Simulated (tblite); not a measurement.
## Geometry relaxation, with input and output: Si2PNH7O4

System: Si2PNH7O4, multiplicity 2, SMILES O=P(O)(O)O[SiH]N[SiH3].
Method: GFN2-xTB geometry optimisation, gas phase (tblite 0.8.0).

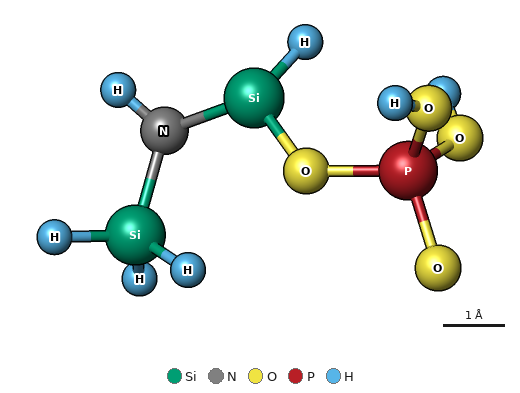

Fig. 1: The input geometry (ball-and-stick view, seen at a tilt).

### Input file
```
{"job": {"kind": "relax", "xc": "GFN2-xTB", "basis": "xTB"}, "charge": 0, "multiplicity": 2}
Si     0.444526     0.670625    -0.857586
N     -1.125166     0.670091    -1.777013
Si    -2.274048    -0.672829    -1.329801
O      0.734267    -0.668032     0.256908
P      2.275788    -1.303407     0.685722
O      2.069688    -2.924386     1.278644
O      3.299873    -1.323250    -0.724316
O      2.993547    -0.346416     1.901022
H      1.607037     1.088391    -1.622832
H     -1.551330     1.589514    -1.927699
H     -1.721839    -1.438210    -0.251646
H     -2.487639    -1.498720    -2.452723
H     -3.520473    -0.105455    -0.890863
H      3.349903    -0.608089    -1.366626
H      2.507960     0.049067     2.653431
```

The first line tells a small driver script what to run in tblite; the rest is the geometry in Å.

Machine: 1 CPU thread, shared host.

Run as:
```bash
OMP_NUM_THREADS=1 python <driver script> task.json out
```

### Output
```
step      E/eV     max force
  0    -783.64482    8.088
  1    -785.33662    4.668
  2    -785.24729   16.382
  3    -786.17932    1.472
  4    -786.41937    1.051
  5    -786.63706    1.238
  6    -786.72528    1.072
  7    -786.96581    1.331
  8    -787.02615    0.934
  9    -787.07957    0.541
 10    -787.10731    0.610
 11    -787.14117    0.727
 12    -787.16599    0.522
 13    -787.18700    0.391
 14    -787.20579    0.496
 15    -787.22532    0.551
 16    -787.24086    0.354
 17    -787.25001    0.192
 18    -787.25529    0.217
 19    -787.26061    0.259
 20    -787.26659    0.262
 21    -787.27285    0.263
 22    -787.27788    0.232
 23    -787.28214    0.227
 24    -787.28610    0.200
 25    -787.28964    0.182
 26    -787.29212    0.151
 27    -787.29381    0.167
 28    -787.29583    0.124
 29    -787.29834    0.157
 30    -787.30091    0.122
 31    -787.30269    0.114
 32    -787.30366    0.061
 33    -787.30429    0.071
 34    -787.30523    0.108
 35    -787.30670    0.145
 36    -787.30852    0.136
 37    -787.30971    0.086
 38    -787.31029    0.055
 39    -787.31071    0.069
 40    -787.31128    0.074
 41    -787.31202    0.048
 42    -787.31241    0.043
 43    -787.31269    0.048
 44    -787.31306    0.055
 45    -787.31355    0.056
 46    -787.31415    0.066
 47    -787.31472    0.101
 48    -787.31547    0.075
 49    -787.31645    0.101
 50    -787.31788    0.107
 51    -787.31899    0.097
 52    -787.31986    0.069
 53    -787.32037    0.095
 54    -787.32081    0.112
 55    -787.32133    0.058
 56    -787.32228    0.058
 57    -787.32294    0.044
 58    -787.32348    0.044
 59    -787.32374    0.045
 60    -787.32396    0.042
 61    -787.32423    0.038
 62    -787.32460    0.052
 63    -787.32507    0.057
 64    -787.32560    0.057
 65    -787.32611    0.073
 66    -787.32667    0.081
 67    -787.32729    0.112
 68    -787.32789    0.099
 69    -787.32872    0.117
 70    -787.32964    0.110
 71    -787.33114    0.078
 72    -787.33173    0.067
 73    -787.33223    0.049
 74    -787.33255    0.041
 75    -787.33313    0.056
 76    -787.33357    0.048
 77    -787.33390    0.041
 78    -787.33409    0.038
 79    -787.33427    0.033
 80    -787.33451    0.050
 81    -787.33479    0.038
 82    -787.33501    0.038
 83    -787.33513    0.022
 84    -787.33521    0.022
 85    -787.33529    0.023
 86    -787.33539    0.024
 87    -787.33551    0.032
 88    -787.33571    0.035
 89    -787.33601    0.057
 90    -787.33640    0.083
 91    -787.33685    0.095
 92    -787.33738    0.083
 93    -787.33809    0.069
 94    -787.33902    0.079
 95    -787.33998    0.067
 96    -787.34052    0.093
 97    -787.34088    0.110
 98    -787.34122    0.047
 99    -787.34152    0.044
100    -787.34180    0.045
101    -787.34225    0.044
102    -787.34267    0.060
103    -787.34340    0.080
104    -787.34427    0.079
105    -787.34499    0.068
106    -787.34554    0.075
107    -787.34617    0.086
108    -787.34684    0.074
109    -787.34766    0.076
110    -787.34870    0.112
111    -787.34993    0.109
112    -787.35002    0.252
113    -787.35195    0.096
114    -787.35268    0.097
115    -787.35401    0.177
116    -787.35558    0.095
117    -787.35743    0.114
118    -787.36281    0.373
119    -787.36856    0.260
120    -787.37452    0.369
121    -787.38131    0.462
122    -787.39292    0.303
123    -787.40290    0.603
124    -787.36486    0.699
125    -787.40970    0.760
126    -787.42116    0.451
127    -787.43337    0.178
128    -787.43954    0.317
129    -787.44376    0.428
130    -787.44957    0.343
131    -787.45481    0.255
132    -787.45974    0.357
133    -787.46480    0.425
134    -787.47126    0.203
135    -787.47347    0.355
136    -787.47286    0.739
137    -787.48013    0.142
138    -787.48198    0.202
139    -787.48451    0.129
140    -787.48715    0.216
141    -787.48989    0.130
142    -787.49273    0.140
143    -787.49616    0.145
144    -787.49854    0.120
145    -787.50060    0.139
146    -787.50222    0.133
147    -787.50393    0.132
148    -787.50636    0.123
149    -787.50803    0.111
150    -787.51067    0.119
151    -787.51283    0.136
152    -787.51453    0.137
153    -787.51602    0.086
154    -787.51726    0.115
155    -787.51912    0.140
156    -787.52075    0.115
157    -787.52376    0.136
158    -787.52533    0.173
159    -787.52809    0.178
160    -787.53027    0.124
161    -787.53213    0.118
162    -787.53322    0.079
163    -787.53392    0.137
164    -787.53483    0.108
165    -787.53588    0.070
166    -787.53691    0.077
167    -787.53871    0.116
168    -787.54083    0.130
169    -787.54303    0.122
170    -787.54453    0.091
171    -787.54557    0.084
172    -787.54648    0.083
173    -787.54733    0.091
174    -787.54815    0.073
175    -787.54886    0.057
176    -787.54933    0.046
177    -787.54959    0.045
178    -787.54982    0.043
179    -787.55015    0.043
180    -787.55071    0.058
181    -787.55151    0.081
182    -787.55231    0.082
183    -787.55292    0.049
184    -787.55327    0.050
185    -787.55357    0.055
186    -787.55389    0.050
187    -787.55416    0.032
188    -787.55436    0.032
189    -787.55448    0.028
190    -787.55458    0.029
191    -787.55467    0.026
192    -787.55474    0.017
193    -787.55480    0.025
194    -787.55486    0.024
195    -787.55494    0.024
196    -787.55503    0.022
197    -787.55511    0.025
198    -787.55519    0.020
199    -787.55528    0.024
200    -787.55539    0.029
201    -787.55539    0.029
202    -787.55623    0.109
203    -787.55630    0.047
204    -787.55639    0.004
```

### Trajectory as extended XYZ (Å, eV, eV/Å), 7 of the 27 frames kept, from step=0 to step=204
```
15
Properties=species:S:1:pos:R:3:forces:R:3 step=0 energy=-783.64482
Si    0.4445    0.6706   -0.8576   -1.3340  -0.0730   0.9140
N    -1.1252    0.6701   -1.7770    0.6610  -0.9790   1.2840
Si   -2.2740   -0.6728   -1.3298    0.8530   1.2890   0.2320
O     0.7343   -0.6680    0.2569    2.9930   0.6090  -0.7630
P     2.2758   -1.3034    0.6857   -1.4760  -6.0930   1.7030
O     2.0697   -2.9244    1.2786    1.0210   7.5250  -2.7820
O     3.2999   -1.3232   -0.7243   -1.7720   0.3450   2.7090
O     2.9935   -0.3464    1.9010   -0.9610  -0.4470  -1.9590
H     1.6070    1.0884   -1.6228    0.0330  -0.3850  -0.2980
H    -1.5513    1.5895   -1.9277    0.4720  -0.6670   0.1390
H    -1.7218   -1.4382   -0.2516    0.2560  -0.2420   0.3630
H    -2.4876   -1.4987   -2.4527   -0.0720  -0.5660  -1.0950
H    -3.5205   -0.1055   -0.8909   -0.4490   0.3810   0.0870
H     3.3499   -0.6081   -1.3666   -0.2340   0.0690   0.5030
H     2.5080    0.0491    2.6534    0.0090  -0.7660  -1.0390
15
Properties=species:S:1:pos:R:3:forces:R:3 step=32 energy=-787.30366
Si    0.5227    0.7927   -0.6928   -0.0290   0.0230  -0.0050
N    -1.0305    0.5837   -1.3937   -0.0220   0.0070   0.0130
Si   -2.1959   -0.7165   -1.2191    0.0140   0.0370   0.0040
O     0.7790   -0.6884   -0.0183    0.0450   0.0060  -0.0110
P     2.0966   -1.2931    0.5817    0.0280   0.0040   0.0100
O     1.9060   -2.5369    1.3026    0.0290  -0.0390   0.0370
O     3.1145   -1.3699   -0.6350   -0.0160  -0.0450  -0.0200
O     2.7172   -0.0940    1.4618   -0.0470   0.0290  -0.0200
H     1.5375    1.0176   -1.7351    0.0310   0.0150  -0.0370
H    -1.3429    1.3712   -1.9387   -0.0230  -0.0090   0.0400
H    -1.7912   -1.6269   -0.1613    0.0430   0.0130  -0.0240
H    -2.2746   -1.3670   -2.5329   -0.0340  -0.0140   0.0130
H    -3.4589   -0.0527   -0.8733   -0.0320  -0.0070  -0.0490
H     3.3948   -0.5129   -0.9537   -0.0030  -0.0050   0.0340
H     2.6279   -0.3280    2.3826    0.0150  -0.0150   0.0140
15
Properties=species:S:1:pos:R:3:forces:R:3 step=72 energy=-787.33173
Si    0.5652    0.7658   -0.7514   -0.0340   0.0090  -0.0380
N    -1.0963    0.6647   -1.1795    0.0210  -0.0230  -0.0050
Si   -2.1831   -0.7126   -1.2353    0.0080  -0.0100   0.0120
O     0.8941   -0.7964   -0.3176   -0.0110  -0.0320   0.0020
P     2.0787   -1.2937    0.5714   -0.0020  -0.0430   0.0360
O     1.8240   -2.4529    1.4073    0.0190   0.0090  -0.0110
O     3.2887   -1.4972   -0.4476   -0.0090  -0.0340  -0.0160
O     2.4921    0.0284    1.3939    0.0270   0.0160   0.0460
H     1.4758    1.0178   -1.8886   -0.0500   0.0250   0.0150
H    -1.4992    1.5328   -1.4872    0.0040   0.0670  -0.0050
H    -1.8597   -1.6376   -0.1622    0.0170  -0.0050   0.0300
H    -2.0764   -1.3451   -2.5549    0.0160  -0.0080  -0.0210
H    -3.5172   -0.1227   -1.0698    0.0280   0.0080  -0.0060
H     3.4839   -0.7301   -0.9837   -0.0070   0.0080   0.0190
H     2.7314   -0.2422    2.2798   -0.0270   0.0120  -0.0590
15
Properties=species:S:1:pos:R:3:forces:R:3 step=104 energy=-787.34427
Si    0.5280    0.8586   -0.7366    0.0490   0.0030   0.0250
N    -1.1528    0.7320   -1.0580   -0.0120   0.0370  -0.0390
Si   -2.0904   -0.7407   -1.2134   -0.0640  -0.0460   0.0000
O     0.9220   -0.7201   -0.4233    0.0170   0.0030  -0.0240
P     2.0370   -1.2929    0.5110   -0.0090  -0.0290   0.0200
O     1.6501   -2.3662    1.4090   -0.0510  -0.0250  -0.0040
O     3.2202   -1.6853   -0.4780   -0.0080  -0.0440   0.0110
O     2.5937    0.0138    1.2704    0.0140   0.0660  -0.0240
H     1.3469    1.1900   -1.9167    0.0030   0.0060   0.0170
H    -1.6281    1.6013   -1.2329   -0.0060  -0.0250   0.0080
H    -1.9216   -1.5630   -0.0232    0.0270  -0.0210   0.0010
H    -1.6903   -1.4315   -2.4442    0.0020  -0.0040   0.0340
H    -3.4725   -0.2611   -1.3228    0.0240   0.0300  -0.0170
H     3.5774   -0.9427   -0.9598    0.0010   0.0510  -0.0490
H     2.6827   -0.2131    2.1930    0.0140  -0.0040   0.0410
15
Properties=species:S:1:pos:R:3:forces:R:3 step=136 energy=-787.47286
Si    0.4539    1.2575   -0.5492    0.1090  -0.0070  -0.0320
N    -1.1239    0.6550   -0.8526   -0.1710   0.0460  -0.0590
Si   -1.7640   -0.9715   -1.0406    0.0950  -0.0880  -0.1860
O     1.5292    0.0176   -0.8607   -0.0940   0.1960  -0.0790
P     1.8556   -1.0651    0.2180   -0.0670  -0.0070   0.0140
O     0.7363   -1.6056    0.9767    0.0910  -0.0310   0.0400
O     2.6967   -2.1359   -0.5902   -0.0230  -0.0720  -0.0370
O     2.9557   -0.3163    1.1247   -0.2370  -0.1570   0.6820
H     0.9596    2.1685   -1.5792    0.0100  -0.0030  -0.0410
H    -1.8500    1.3603   -0.8527    0.1560  -0.0560   0.0410
H    -2.3206   -1.4345    0.2225    0.0290  -0.0520   0.1150
H    -0.7730   -1.8813   -1.6296   -0.1260   0.2110   0.0950
H    -2.8656   -0.7087   -1.9869    0.0450  -0.0880   0.0000
H     3.4215   -1.7445   -1.0766   -0.0180   0.0280   0.0080
H     2.6906   -0.4166    2.0509    0.2020   0.0800  -0.5590
15
Properties=species:S:1:pos:R:3:forces:R:3 step=176 energy=-787.54933
Si    0.4115    1.4467   -0.5898   -0.0100  -0.0030  -0.0080
N    -1.0836    0.6710   -0.9255   -0.0140   0.0070   0.0030
Si   -1.5425   -1.0278   -0.9901    0.0240   0.0220  -0.0120
O     1.6368    0.3270   -0.5767   -0.0210   0.0160   0.0090
P     1.7217   -0.9956    0.2585    0.0170   0.0030   0.0030
O     0.5269   -1.4063    0.9820   -0.0120  -0.0200   0.0050
O     2.2868   -2.0387   -0.7882    0.0120   0.0260   0.0050
O     2.9805   -0.7414    1.2223    0.0080   0.0200  -0.0390
H     0.9403    2.2254   -1.7152   -0.0040  -0.0200   0.0040
H    -1.8680    1.3038   -0.9736    0.0150  -0.0310   0.0030
H    -1.9997   -1.5049    0.3083   -0.0030   0.0050  -0.0190
H    -0.4665   -1.7813   -1.6245   -0.0050   0.0270   0.0200
H    -2.6888   -0.9759   -1.9155    0.0110  -0.0010   0.0010
H     3.0764   -1.7034   -1.2141   -0.0250  -0.0370   0.0120
H     2.6702   -0.6198    2.1165    0.0090  -0.0130   0.0150
15
Properties=species:S:1:pos:R:3:forces:R:3 step=204 energy=-787.55639
Si    0.3836    1.4640   -0.5930   -0.0010   0.0000  -0.0010
N    -1.1142    0.6811   -0.8991    0.0010   0.0010   0.0000
Si   -1.5158   -1.0240   -1.0297    0.0000   0.0010   0.0000
O     1.6003    0.3387   -0.5600    0.0000   0.0000   0.0000
P     1.7057   -0.9694    0.2952    0.0000   0.0020  -0.0020
O     0.5508   -1.3441    1.0980   -0.0030  -0.0010   0.0020
O     2.1846   -2.0523   -0.7565   -0.0010  -0.0010  -0.0010
O     3.0309   -0.7145    1.1666    0.0020  -0.0020   0.0010
H     0.9102    2.2043   -1.7444    0.0000   0.0000   0.0010
H    -1.9153    1.2930   -0.9016    0.0000   0.0000   0.0000
H    -2.0063   -1.5471    0.2385    0.0000   0.0000   0.0000
H    -0.3748   -1.7200   -1.6093    0.0010   0.0000   0.0000
H    -2.6121   -1.0030   -2.0125    0.0000   0.0000   0.0000
H     2.9823   -1.7748   -1.2062    0.0010   0.0000  -0.0010
H     2.7922   -0.6529    2.0887    0.0000   0.0020   0.0000
```

### Key numbers

```tsv
quantity	value
outcome	converged
total energy	−787.5564 eV
wall time	5.9 s
peak memory	0.18 GiB
```

Hardware used: one thread of Arm Neoverse V2. The machine was shared with other jobs.
